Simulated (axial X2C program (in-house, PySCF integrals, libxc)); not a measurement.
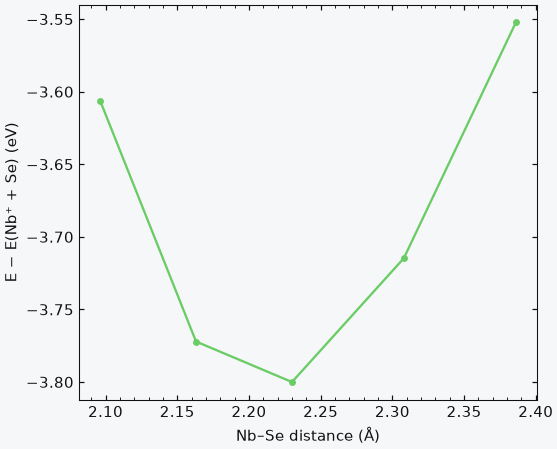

*Energy at 5 bond lengths, for one set of occupations held fixed; the line joins the points.*

A polynomial of degree 3 through 5 points gives rₑ = 2.212 Å, ωₑ = 383.8 cm⁻¹ and Bₑ = 0.08017 cm⁻¹. The minimum lies 3.80 eV below Nb⁺ + Se, each computed as one determinant at the same level.

# Run report: NbSe⁺, relativistic diatomic calculation

NbSe⁺, single determinant with M_S = 1 and |Λ| = 2 (not the lowest found). Computed at this level: PBE0, spin-free X2C-1e, Nb dyall-cv3z, Se dyall-cv3z (cores contracted) (axial X2C program (in-house, PySCF integrals, libxc)).

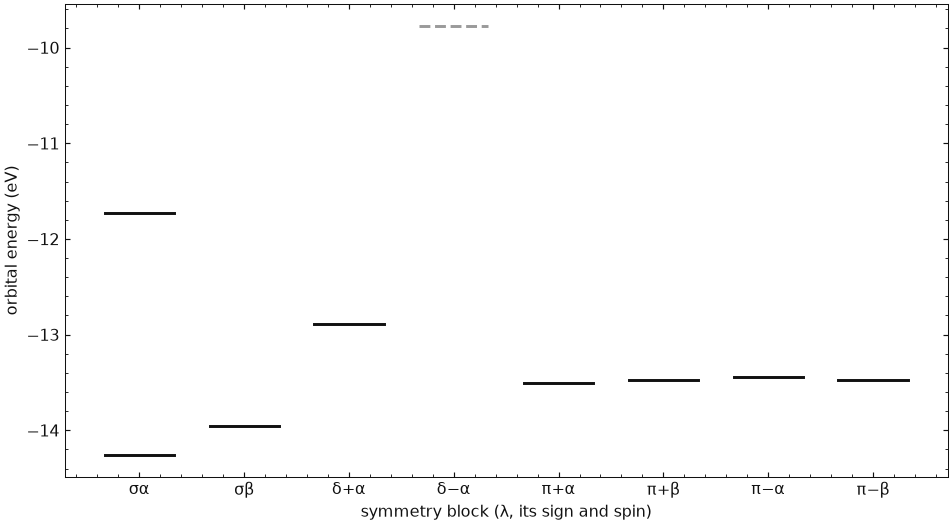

*Orbital energies near the frontier at 2.23 Å, filled (solid) and empty (dashed); a label such as π−α means λ = −1 and α spin.*

The highest filled orbital (σα; 48 % Nb s, 32 % Nb d) lies at −11.73 eV, the lowest empty one (δ−α; 99 % Nb d) at −9.77 eV.

These pictures come from the run below.

Input file:
```
{"zs": [41, 34], "q": 1, "bas": ["dyall-cv3z", "dyall-cv3z"], "levels": ["PBE0", "HF", "B3LYP"], "cc": true, "r0": 2.32, "thr": -1.0, "nmax": 90, "npts": 10, "nst": 2, "ntry": 6}
```

The line is the task of a batch: nuclear charges, charge, bases, the levels to run, a first guess of the distance and further settings. This report covers PBE0 without spin-orbit coupling. The log is that of the reference distance 2.23 Å, started from orbitals converged before.

The run was one of a batch that the task file lists, launched with:
```bash
python <driver script> task.json out
```

Output:
```
spin-free X2C-1e  PBE0
basis functions 256  fitting functions 1291  grid points 5800
iter        total energy     max residual
   1      -6248.575982136     9.66e-05
   2      -6248.575982221     3.21e-05
   3      -6248.575982234     2.88e-05
   4      -6248.575982242     8.11e-06
converged
one-electron -9293.27980614  Coulomb 2921.65728386  exact exchange -51.09155858  xc functional -156.65698301  nuclear repulsion 330.79508162
```

The points of the curve:

| R (Å) | E (hartree) | dipole (D; origin at the first atom, positive when the second is positive) | highest filled (eV) | lowest empty (eV) |
| --- | --- | --- | --- | --- |
| 2.096 | −6248.568857 | −0.42 | −11.64 | −9.68 |
| 2.163 | −6248.574957 | −0.52 | −11.69 | −9.73 |
| 2.230 | −6248.575982 | −0.57 | −11.73 | −9.77 |
| 2.308 | −6248.572847 | −0.57 | −11.75 | −9.78 |
| 2.386 | −6248.566878 | −0.47 | −11.74 | −9.75 |

Results in brief:

| quantity | value |
| --- | --- |
| outcome | converged |
| bond length rₑ | 2.212 Å |
| ωₑ | 383.8 cm⁻¹ |
| energy at the minimum | −6248.57610 hartree |
| depth below the fragments | 3.80 eV |
| largest ⟨S²⟩ along the curve | 2.53 |
| hardware | 1 thread of Arm Neoverse V1, 24 GiB of memory available, shared host |
| wall time | 9.6 s |
| peak memory | 0.75 GiB |

Remarks:

⟨S²⟩ reaches 2.53 where a pure state of this multiplicity has 2.00, so the determinant is spin-contaminated. To bear in mind: 5 of the 10 points asked for were kept.
